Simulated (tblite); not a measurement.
**Geometry relaxation, with input and output: CH11O2PSi3 (part 1 of 2)**

System: CH11O2PSi3.
Method: GFN2-xTB geometry optimisation, gas phase (tblite 0.8.0).

It belongs to a series of runs on one base structure; here: constitutional isomer.

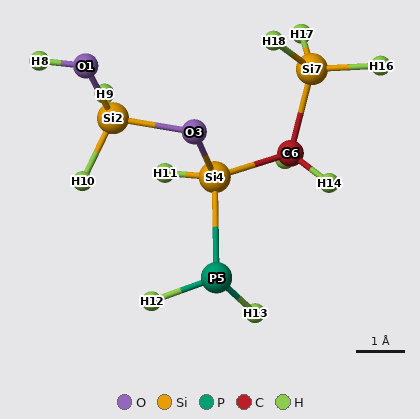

Fig. 1: The starting structure (ball-and-stick view, seen at a tilt; atoms are numbered from 1 in the order of the input). Bond lengths as drawn: C–H 1.10 to 1.11 Å, C–Si 1.85 to 1.86 Å, H–O 1.00 Å, H–P 1.45 to 1.47 Å, H–Si 1.46 to 1.49 Å, O–Si 1.69 to 1.75 Å and P–Si 2.23 Å.

**The input**
```
{"job": {"kind": "relax", "xc": "GFN2-xTB", "basis": "xTB"}, "charge": 0, "multiplicity": 1}
O     -2.542000     2.708600     0.338800
Si    -1.997900     1.249100    -0.325800
O     -0.607700     0.621200     0.525900
Si    -0.082000    -0.713800    -0.391900
P     -0.920400    -2.549900     0.544300
C      1.755400    -0.812000    -0.572900
Si     2.609800     0.829900    -0.378000
H     -3.333200     2.998100    -0.195300
H     -1.558300     1.441100    -1.710400
H     -3.023700     0.184300    -0.257300
H     -0.666300    -0.639000    -1.735300
H     -2.243600    -2.738600    -0.062100
H     -0.121200    -3.675900     0.116900
H      2.162400    -1.489500     0.195200
H      1.970700    -1.174300    -1.597700
H      3.825400     0.639400     0.455800
H      3.042100     1.274500    -1.699500
H      1.721800     1.853200     0.208100
```

The first line tells a small driver script what to run in tblite; the rest is the geometry in Å.

Launched with:
```bash
OMP_NUM_THREADS=1 python <driver script> task.json out
```

**Output**
```
step      E/eV     max force
  0    -644.41587    3.094
  1    -644.78826    2.105
  2    -645.05954    1.702
  3    -645.16253    1.350
  4    -645.34801    1.047
  5    -645.38393    0.767
  6    -645.43787    0.354
  7    -645.45070    0.339
  8    -645.48492    0.427
  9    -645.51817    0.541
 10    -645.56163    0.518
 11    -645.59895    0.426
 12    -645.62359    0.358
 13    -645.64586    0.375
 14    -645.68046    0.392
 15    -645.70835    0.395
 16    -645.72642    0.420
 17    -645.74202    0.363
 18    -645.75777    0.319
 19    -645.77396    0.358
 20    -645.78690    0.291
 21    -645.79560    0.315
 22    -645.80291    0.222
 23    -645.81318    0.222
 24    -645.82020    0.210
 25    -645.82902    0.196
 26    -645.83549    0.225
 27    -645.84431    0.237
 28    -645.85405    0.214
 29    -645.86162    0.211
 30    -645.86621    0.133
 31    -645.86926    0.141
 32    -645.87200    0.146
 33    -645.87517    0.190
 34    -645.87901    0.156
 35    -645.88133    0.102
 36    -645.88356    0.114
 37    -645.88606    0.150
 38    -645.88860    0.180
 39    -645.89075    0.140
 40    -645.89244    0.098
 41    -645.89411    0.085
 42    -645.89599    0.112
 43    -645.89799    0.135
 44    -645.89989    0.109
 45    -645.90151    0.105
 46    -645.90309    0.094
 47    -645.90493    0.127
 48    -645.90645    0.138
 49    -645.90905    0.144
 50    -645.91226    0.147
 51    -645.91558    0.122
 52    -645.91791    0.106
 53    -645.91976    0.102
 54    -645.92249    0.125
 55    -645.92676    0.163
 56    -645.93126    0.164
 57    -645.93166    0.278
 58    -645.93610    0.098
 59    -645.93723    0.080
 60    -645.94008    0.102
 61    -645.94246    0.131
 62    -645.94595    0.119
 63    -645.94798    0.114
 64    -645.94936    0.089
 65    -645.95043    0.104
 66    -645.95209    0.089
 67    -645.95425    0.094
 68    -645.95640    0.094
 69    -645.95832    0.135
 70    -645.96026    0.148
 71    -645.96261    0.211
 72    -645.96536    0.131
 73    -645.96837    0.124
 74    -645.96974    0.074
 75    -645.97055    0.063
 76    -645.97127    0.055
 77    -645.97205    0.069
 78    -645.97289    0.079
 79    -645.97376    0.067
 80    -645.97460    0.069
 81    -645.97535    0.067
 82    -645.97619    0.064
 83    -645.97698    0.064
 84    -645.97759    0.060
 85    -645.97789    0.037
 86    -645.97810    0.038
 87    -645.97843    0.055
 88    -645.97902    0.080
 89    -645.97984    0.094
 90    -645.98061    0.074
 91    -645.98103    0.034
 92    -645.98124    0.028
 93    -645.98142    0.036
 94    -645.98166    0.038
 95    -645.98196    0.043
 96    -645.98223    0.036
 97    -645.98246    0.036
 98    -645.98260    0.023
 99    -645.98268    0.018
100    -645.98272    0.018
101    -645.98278    0.018
102    -645.98283    0.020
103    -645.98292    0.016
104    -645.98302    0.022
105    -645.98313    0.024
106    -645.98323    0.020
107    -645.98331    0.024
108    -645.98341    0.028
109    -645.98355    0.028
110    -645.98373    0.033
111    -645.98392    0.037
112    -645.98407    0.029
113    -645.98419    0.024
114    -645.98430    0.029
115    -645.98442    0.029
116    -645.98457    0.033
117    -645.98477    0.036
118    -645.98507    0.036
119    -645.98545    0.039
120    -645.98582    0.038
121    -645.98609    0.034
122    -645.98627    0.035
123    -645.98647    0.037
124    -645.98674    0.037
125    -645.98705    0.035
126    -645.98730    0.035
127    -645.98748    0.035
128    -645.98761    0.039
129    -645.98774    0.032
130    -645.98789    0.024
131    -645.98800    0.024
132    -645.98812    0.038
133    -645.98827    0.045
134    -645.98844    0.037
135    -645.98858    0.021
136    -645.98867    0.021
137    -645.98873    0.023
138    -645.98881    0.027
139    -645.98894    0.032
140    -645.98914    0.031
141    -645.98932    0.027
142    -645.98945    0.021
143    -645.98953    0.019
144    -645.98957    0.017
145    -645.98963    0.017
146    -645.98970    0.025
147    -645.98979    0.029
148    -645.98989    0.037
149    -645.99001    0.028
150    -645.99012    0.046
151    -645.99031    0.056
152    -645.99049    0.046
153    -645.99066    0.034
154    -645.99072    0.022
155    -645.99078    0.057
156    -645.99086    0.027
157    -645.99099    0.027
158    -645.99124    0.047
159    -645.99154    0.062
160    -645.99183    0.044
161    -645.99200    0.028
162    -645.99211    0.024
163    -645.99224    0.026
164    -645.99243    0.027
165    -645.99266    0.031
166    -645.99287    0.034
167    -645.99310    0.030
168    -645.99329    0.029
169    -645.99346    0.031
170    -645.99367    0.074
171    -645.99399    0.072
172    -645.99496    0.069
173    -645.99548    0.089
174    -645.99620    0.061
175    -645.99710    0.045
176    -645.99782    0.041
177    -645.99849    0.056
178    -645.99885    0.126
179    -645.99928    0.083
180    -645.99949    0.069
181    -645.99972    0.056
182    -646.00006    0.035
183    -646.00019    0.023
184    -646.00033    0.023
185    -646.00045    0.022
186    -646.00055    0.022
187    -646.00067    0.026
188    -646.00081    0.028
189    -646.00099    0.030
190    -646.00119    0.040
191    -646.00138    0.046
192    -646.00154    0.039
193    -646.00167    0.031
194    -646.00185    0.025
195    -646.00203    0.034
196    -646.00226    0.037
197    -646.00249    0.044
198    -646.00271    0.050
199    -646.00293    0.042
200    -646.00316    0.035
201    -646.00340    0.062
202    -646.00368    0.038
203    -646.00404    0.037
204    -646.00457    0.052
205    -646.00495    0.063
206    -646.00537    0.056
207    -646.00571    0.045
208    -646.00608    0.039
209    -646.00666    0.052
210    -646.00747    0.067
211    -646.00830    0.084
212    -646.00904    0.068
213    -646.00956    0.047
214    -646.00996    0.053
215    -646.01038    0.050
216    -646.01080    0.056
217    -646.01136    0.053
218    -646.01190    0.059
219    -646.01239    0.057
220    -646.01286    0.055
221    -646.01316    0.077
222    -646.01367    0.059
223    -646.01395    0.032
224    -646.01425    0.036
225    -646.01444    0.033
226    -646.01499    0.056
227    -646.01543    0.048
228    -646.01615    0.047
229    -646.01668    0.057
230    -646.01684    0.054
231    -646.01716    0.036
232    -646.01728    0.030
233    -646.01746    0.031
234    -646.01756    0.033
235    -646.01765    0.026
236    -646.01773    0.011
237    -646.01777    0.014
238    -646.01781    0.010
239    -646.01783    0.008
```

**Trajectory as extended XYZ (Å, eV, eV/Å), 12 of the 240 frames kept, from step=0 to step=239**
```
18
Properties=species:S:1:pos:R:3:forces:R:3 step=0 energy=-644.41587
O    -2.5420    2.7086    0.3388   -0.6660  -1.4150  -1.7650
Si   -1.9979    1.2491   -0.3258    0.8240   0.5920   1.7210
O    -0.6077    0.6212    0.5259   -1.7020  -0.5110  -2.5330
Si   -0.0820   -0.7138   -0.3919   -1.0650   0.3620   0.5730
P    -0.9204   -2.5499    0.5443   -0.6380  -0.6230   0.9930
C     1.7554   -0.8120   -0.5729    0.6390  -0.6180  -0.1330
Si    2.6098    0.8299   -0.3780    0.5260   1.0960   0.4840
H    -3.3332    2.9981   -0.1953    1.3570  -0.2450   1.1330
H    -1.5583    1.4411   -1.7104   -0.1720   0.2890   0.2180
H    -3.0237    0.1843   -0.2573    0.2140   0.4110   0.0990
H    -0.6663   -0.6390   -1.7353    0.1550   0.0450  -0.2020
H    -2.2436   -2.7386   -0.0621    1.4960  -0.0690  -0.0050
H    -0.1212   -3.6759    0.1169   -0.8400   0.9360  -0.3910
H     2.1624   -1.4895    0.1952   -0.1670  -0.0160  -0.6250
H     1.9707   -1.1743   -1.5977   -0.0380  -0.2300   0.8180
H     3.8254    0.6394    0.4558   -0.2750   0.0740  -0.1420
H     3.0421    1.2745   -1.6995    0.0400   0.1000  -0.1530
H     1.7218    1.8532    0.2081    0.3130  -0.1790  -0.0900
18
Properties=species:S:1:pos:R:3:forces:R:3 step=22 energy=-645.80291
O    -2.2902    2.4836    0.5030   -0.0450   0.0480  -0.0710
Si   -2.2040    1.2512   -0.5403    0.0710   0.0280   0.0450
O    -0.8415    0.4913   -0.1087    0.0410  -0.1080  -0.0310
Si   -0.1035   -0.8898   -0.5460   -0.0150  -0.0110  -0.0930
P    -0.8807   -2.5255    0.7829   -0.0140   0.0390  -0.1650
C     1.7963   -0.8064   -0.4772   -0.1010   0.0840  -0.0020
Si    2.6383    0.8995   -0.3371   -0.0370  -0.0070   0.0080
H    -2.9380    3.1793    0.4097    0.1160  -0.1760   0.0050
H    -2.0220    1.6621   -1.9208    0.0150   0.1790  -0.1310
H    -3.3469    0.3533   -0.4453   -0.0530  -0.0360   0.1330
H    -0.5170   -1.1668   -1.9370    0.0320   0.0840   0.0030
H    -2.0264   -2.6840    0.0094    0.0420  -0.0450   0.1340
H    -0.1997   -3.4927    0.0588   -0.0350  -0.0400   0.0770
H     2.1300   -1.4338    0.3510    0.0040   0.0020  -0.0800
H     2.1464   -1.2805   -1.3973    0.0460  -0.0420   0.1850
H     3.8613    0.7270    0.4705   -0.0980   0.0430  -0.0900
H     3.0073    1.3274   -1.6956   -0.0060   0.0120   0.0740
H     1.7816    1.9110    0.2789    0.0350  -0.0540  -0.0010
18
Properties=species:S:1:pos:R:3:forces:R:3 step=43 energy=-645.89799
O    -2.0092    2.3947    0.5300    0.0980  -0.0360   0.0220
Si   -2.2233    1.3033   -0.6428   -0.0360  -0.0500  -0.0720
O    -0.8947    0.3910   -0.5734    0.0500  -0.0030  -0.0340
Si   -0.0814   -0.9910   -0.8029   -0.0540  -0.0980   0.0760
P    -0.8044   -2.4519    0.7551    0.0190   0.0580  -0.0500
C     1.7714   -0.8055   -0.4228   -0.0210  -0.0050   0.0240
Si    2.5387    0.9317   -0.3349   -0.0370   0.0060   0.0100
H    -2.6579    3.0659    0.7048   -0.0460   0.0630   0.0290
H    -2.2502    1.9264   -1.9614    0.0320   0.0130  -0.0130
H    -3.4066    0.4827   -0.3945    0.0280  -0.0210   0.0270
H    -0.3225   -1.3772   -2.2066   -0.0100   0.0470   0.0850
H    -2.0420   -2.7219    0.2007   -0.0240   0.0180  -0.0580
H    -0.2244   -3.5533    0.1492    0.0010  -0.0140  -0.0010
H     1.9522   -1.3007    0.5336    0.0010   0.0200   0.0390
H     2.3188   -1.3952   -1.1560    0.0430  -0.0010  -0.0540
H     3.8012    0.8020    0.4053    0.0310   0.0140  -0.0150
H     2.8373    1.4162   -1.6853   -0.0260  -0.0130  -0.0340
H     1.6884    1.8892    0.3607   -0.0500   0.0010   0.0180
18
Properties=species:S:1:pos:R:3:forces:R:3 step=65 energy=-645.95043
O    -1.6309    2.2988    0.5170   -0.0400  -0.0210   0.0100
Si   -2.0701    1.3069   -0.6866    0.0880  -0.0500   0.0220
O    -0.7842    0.3562   -0.9102   -0.0340  -0.0640  -0.0360
Si   -0.0233   -1.0770   -0.8528    0.0090   0.0160  -0.0340
P    -0.9942   -2.3907    0.6893   -0.0280  -0.0130   0.0010
C     1.7772   -0.8271   -0.2979   -0.0330  -0.0010  -0.0010
Si    2.3229    0.9940   -0.3538   -0.0240   0.0210  -0.0210
H    -2.2629    2.8820    0.9242    0.0200   0.0370   0.0220
H    -2.2565    2.0417   -1.9315    0.0260  -0.0290  -0.0080
H    -3.2089    0.4748   -0.3088   -0.0340   0.0180   0.0150
H    -0.1567   -1.5711   -2.2325    0.0360   0.0090   0.0170
H    -2.1302   -2.6722   -0.0498   -0.0070   0.0170  -0.0160
H    -0.3591   -3.5406    0.2515    0.0030  -0.0060   0.0200
H     1.8848   -1.2079    0.7197    0.0090   0.0400   0.0040
H     2.4357   -1.4414   -0.9124   -0.0260   0.0560  -0.0150
H     3.6875    1.1109    0.1785    0.0200  -0.0490  -0.0080
H     2.3202    1.4504   -1.7463    0.0150  -0.0090   0.0020
H     1.4400    1.8186    0.4611   -0.0020   0.0270   0.0270
18
Properties=species:S:1:pos:R:3:forces:R:3 step=87 energy=-645.97843
O    -1.3999    2.1072    0.5357    0.0190   0.0010  -0.0050
Si   -2.0306    1.2626   -0.6964    0.0090  -0.0090  -0.0190
O    -0.9012    0.1978   -1.1406   -0.0040   0.0140   0.0000
Si   -0.0154   -1.1400   -0.8865   -0.0160   0.0050   0.0140
P    -1.1137   -2.3665    0.6448    0.0210   0.0120   0.0190
C     1.7292   -0.7557   -0.2410   -0.0150   0.0140  -0.0050
Si    2.2356    1.0731   -0.3588    0.0240  -0.0040   0.0150
H    -1.9071    2.7684    0.9955    0.0050   0.0040   0.0080
H    -2.2223    2.0886   -1.8822    0.0190  -0.0100   0.0120
H    -3.2292    0.5485   -0.2610    0.0100  -0.0070  -0.0090
H     0.0228   -1.7179   -2.2360   -0.0120  -0.0010  -0.0160
H    -2.1690   -2.6662   -0.1987   -0.0170  -0.0220   0.0000
H    -0.4653   -3.5547    0.3583    0.0170  -0.0090  -0.0200
H     1.8143   -1.0816    0.7968   -0.0020   0.0090   0.0000
H     2.4458   -1.3545   -0.8040   -0.0290  -0.0020   0.0200
H     3.6493    1.1626    0.0479   -0.0520   0.0110  -0.0150
H     2.1163    1.5293   -1.7442    0.0150  -0.0020  -0.0140
H     1.4315    1.9053    0.5292    0.0090  -0.0020   0.0170
```

Time and hardware: the GFN2-xTB geometry optimisation behind this (18 atoms in its input) took 2.7 s (wall time) on one thread of Intel Xeon Platinum 8488C, with a peak memory of 0.18 GiB. The host was shared with other jobs.
